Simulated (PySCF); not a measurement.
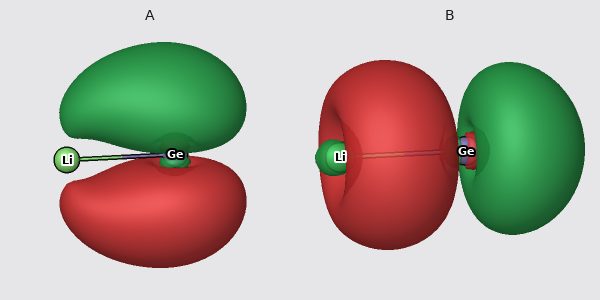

The picture shows: LiGe (quartet). Two frontier α-spin orbitals, each drawn at the value that holds 80 % of its norm (green and red are the two phases), in no order; of a degenerate pair one member is drawn.

All numbers below come from PBE0/cc-pVDZ(-PP), non-relativistic Hamiltonian with scalar-relativistic core potentials where named, at a bond length of 2.421 Å (PySCF).

> Name the orbitals and rank them from lowest to highest energy.

Orbital B: σ, occupied in this spin, −5.30 eV; mainly on Ge (70 %).
Orbital A: π, occupied in this spin, −4.48 eV; mainly on Ge (85 %).
